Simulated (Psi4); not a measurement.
# TPSS/def2-TZVPPD (core potential) run of TlBr (SMILES [Br][Tl])

Aim: the energy change on altering one bond length of TlBr at TPSS/def2-TZVPPD (core potential), from 2 runs. 

Program for the calculation: Psi4 1.11.

### 1 The molecule

The species is TlBr (2 atoms), meant as a singlet with charge 0. SMILES: `[Br][Tl]`. The bond length is the measured one.

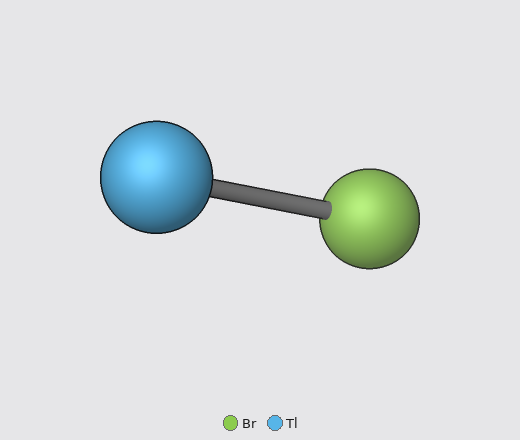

The structure, seen from a chosen angle (bromine green, thallium blue).

### 2 Energy and forces at TPSS/def2-TZVPPD (core potential)

File calc.inp:

```
memory 1600 mb

molecule molecule1 {
  0 1
  Br     0.000000     0.000000     0.000000
  Tl     0.000000     0.000000     2.618191
  units angstrom
  symmetry c1
  no_reorient
  no_com
}

set basis def2-TZVPPD
set reference rks
set puream true
set e_convergence 1e-09
set d_convergence 1e-08
set scf_type pk
set dft_radial_points 99
set dft_spherical_points 590

result, w = gradient('tpss', return_wfn=True)
print_variables()
```

Command:

```console
psi4 -i calc.inp -o calc.out -n 1
```

calc.out:

```text
[...]
    !!!  WARNING: ECP capability is in beta. Please check occupations closely.  !!!
[...]
  Running in c1 symmetry.
[...]
  Nuclear repulsion =  148.554956396401195
[...]
  Multiplicity = 1
[...]
  Nalpha       = 28
  Nbeta        = 28
[...]
    Number of basis functions: 113
[...]
   @RKS iter   1: -2746.07897196605609   -1.74544e+00   1.50965e-02 ADIIS/DIIS
[...]
   @RKS iter  12: -2746.62134079263797   -9.09495e-13   8.72680e-09 DIIS
[...]
    Orbital Energies [Eh]
    ---------------------
    Doubly Occupied:
       1A   -481.680288     2A    -61.897631     3A    -55.730490
       4A    -55.729589     5A    -55.729589     6A     -8.427928
       7A     -6.267223     8A     -6.264365     9A     -6.264365
      10A     -4.878609    11A     -2.885258    12A     -2.885258
      13A     -2.878323    14A     -2.434985    15A     -2.434143
      16A     -2.434143    17A     -2.431959    18A     -2.431953
      19A     -0.670022    20A     -0.597567    21A     -0.597567
      22A     -0.591852    23A     -0.591852    24A     -0.584371
      25A     -0.377981    26A     -0.236632    27A     -0.236632
      28A     -0.232233
[...]
  @RKS Final Energy: -2746.62134079263797
   => Energetics <=
    Nuclear Repulsion Energy =            148.5549563964011952
    One-Electron Energy =               -4181.6481924577137761
    Two-Electron Energy =                1392.6009864284092146
    DFT Exchange-Correlation Energy =    -106.1290911597346422
    Empirical Dispersion Energy =           0.0000000000000000
    VV10 Nonlocal Energy =                  0.0000000000000000
    Total Energy =                      -2746.6213407926379659
[...]
 Multipole Moments:
 ------------------------------------------------------------------------------------
     Multipole            Electronic (a.u.)      Nuclear  (a.u.)        Total (a.u.)
 ------------------------------------------------------------------------------------
 L = 1.  Multiply by 2.5417464519 to convert [e a0] to [Debye]
 Dipole X            :          0.0000001            0.0000000            0.0000001
 Dipole Y            :         -0.0000002            0.0000000           -0.0000002
 Dipole Z            :       -102.2100947          103.9009426            1.6908479
 Magnitude           :                                                    1.6908479
[...]
  -Total Gradient:
     Atom            X                  Y                   Z
    ------   -----------------  -----------------  -----------------
       1       -0.000000000536     0.000000001043     0.007801597188
       2        0.000000000536    -0.000000001045    -0.007873221283
[...]
```

Run time: 28 s. Hardware: 1 thread of AMD EPYC 9R45 (Zen 5), shared host; peak memory 0.66 GiB.

### 3 The distorted shape at the same level

File input.json:

```json
{
  "schema_name": "qcschema_input",
  "schema_version": 1,
  "molecule": {
    "schema_name": "qcschema_molecule",
    "schema_version": 2,
    "symbols": ["Br", "Tl"],
    "geometry": [0.0, 0.0, -2.47385748, 0.0, 0.0, 4.94766393],
    "molecular_charge": 0,
    "molecular_multiplicity": 1,
    "fix_symmetry": "c1"
  },
  "driver": "gradient",
  "model": {
    "method": "tpss",
    "basis": "def2-TZVPPD"
  },
  "keywords": {
    "reference": "rks",
    "puream": true,
    "e_convergence": 1e-09,
    "d_convergence": 1e-08,
    "scf_type": "pk",
    "dft_radial_points": 99,
    "dft_spherical_points": 590
  }
}
```

Command:

```console
psi4 --qcschema input.json -n 1 --memory 1600MB
```

stdout:

```text
[...]
    !!!  WARNING: ECP capability is in beta. Please check occupations closely.  !!!
[...]
  Running in c1 symmetry.
[...]
  Nuclear repulsion =   99.036297195024900
[...]
  Multiplicity = 1
[...]
  Nalpha       = 28
  Nbeta        = 28
[...]
    Number of basis functions: 113
[...]
   @RKS iter   1: -2745.99775028148588   -1.80056e+00   1.53095e-02 DIIS/ADIIS
[...]
   @RKS iter  18: -2746.56386202732710    3.18323e-12   6.72037e-10 DIIS
[...]
    Orbital Energies [Eh]
    ---------------------
    Doubly Occupied:
       1A   -481.623296     2A    -61.840100     3A    -55.673401
       4A    -55.671936     5A    -55.671936     6A     -8.369851
       7A     -6.210090     8A     -6.205798     9A     -6.205798
      10A     -4.941397    11A     -2.947212    12A     -2.947212
      13A     -2.943237    14A     -2.377287    15A     -2.376247
      16A     -2.376247    17A     -2.373095    18A     -2.373090
      19A     -0.658257    20A     -0.658257    21A     -0.653944
      22A     -0.653944    23A     -0.652437    24A     -0.591590
      25A     -0.416868    26A     -0.187876    27A     -0.173242
      28A     -0.173242
[...]
  @RKS Final Energy: -2746.56386202732710
   => Energetics <=
    Nuclear Repulsion Energy =             99.0362971950249005
    One-Electron Energy =               -4083.4540584484739156
    Two-Electron Energy =                1343.9078632935722908
    DFT Exchange-Correlation Energy =    -106.0539640674500674
    Empirical Dispersion Energy =           0.0000000000000000
    VV10 Nonlocal Energy =                  0.0000000000000000
    Total Energy =                      -2746.5638620273271044
[...]
 Multipole Moments:
 ------------------------------------------------------------------------------------
     Multipole            Electronic (a.u.)      Nuclear  (a.u.)        Total (a.u.)
 ------------------------------------------------------------------------------------
 L = 1.  Multiply by 2.5417464519 to convert [e a0] to [Debye]
 Dipole X            :          0.0000000            0.0000000            0.0000000
 Dipole Y            :         -0.0000000            0.0000000           -0.0000000
 Dipole Z            :        148.7748246         -144.2206420            4.5541827
 Magnitude           :                                                    4.5541827
[...]
  -Total Gradient:
     Atom            X                  Y                   Z
    ------   -----------------  -----------------  -----------------
       1       -0.000000000038     0.000000000020    -0.023584204676
       2        0.000000000036    -0.000000000020     0.023565628489
[...]
```

The result, in JSON:

```text
{
 "driver": "gradient",
 "model": {
  "method": "tpss",
  "basis": "def2-TZVPPD"
 },
 "success": true,
 "return_result": [-3.8319498583467314e-11, 2.0365692798833538e-11, -0.02358420467572476, 3.550686087076978e-11, -2.0126675964750593e-11, 0.023565628488822654],
 "properties": {
  "calcinfo_nbasis": 113,
  "calcinfo_nmo": 113,
  "calcinfo_nalpha": 28,
  "calcinfo_nbeta": 28,
  "calcinfo_natom": 2,
  "nuclear_repulsion_energy": 99.0362971950249,
  "return_energy": -2746.563862027327,
  "return_gradient": [-3.8319498583467314e-11, 2.0365692798833538e-11, -0.02358420467572476, 3.550686087076978e-11, -2.0126675964750593e-11, 0.023565628488822654],
  "scf_one_electron_energy": -4083.454058448474,
  "scf_two_electron_energy": 1343.9078632935723,
  "scf_xc_energy": -106.05396406745007,
  "scf_dipole_moment": [2.7850387840635147e-08, -1.6562812296192592e-08, 4.554182652657488],
  "scf_total_energy": -2746.563862027327,
  "scf_total_gradient": [-3.8319498583467314e-11, 2.0365692798833538e-11, -0.02358420467572476, 3.550686087076978e-11, -2.0126675964750593e-11, 0.023565628488822654],
  "scf_iterations": 18
 }
}
```

It took 30 s on 1 thread of AMD EPYC 9R45 (Zen 5), shared host; peak memory 0.66 GiB.

### 4 What came out

Level: TPSS/def2-TZVPPD (core potential).

```
                                                           quantity           value
                                          first shape: total energy  -2746.62134 Eh
                                         first shape: dipole moment          4.30 D
                                           first shape: HOMO energy        -6.32 eV
                                           first shape: LUMO energy        -2.34 eV
                                         first shape: HOMO–LUMO gap         3.98 eV
                              first shape: largest force on an atom      0.405 eV/Å
                                      distorted shape: total energy  -2746.56386 Eh
                                     distorted shape: dipole moment         11.58 D
                                       distorted shape: HOMO energy        -4.71 eV
                                       distorted shape: LUMO energy        -3.63 eV
                                     distorted shape: HOMO–LUMO gap         1.09 eV
                          distorted shape: largest force on an atom      1.213 eV/Å
energy change with the Br1–Tl2 bond stretched from 2.618 to 3.927 Å        1.564 eV
```

What this shows: One bond (distorted shape) is far stretched, which a spin-restricted single reference describes badly; a broken-symmetry solution may lie lower. With the Br1–Tl2 bond stretched from 2.618 to 3.927 Å the energy rises by 1.56 eV (151 kJ/mol). The first shape isn't relaxed at this level, so the change isn't measured from a minimum. A restricted reference can't describe the breaking bond well at this length. The largest force (first shape) is 0.40 eV/Å: the shape isn't a stationary point for this species at this level.
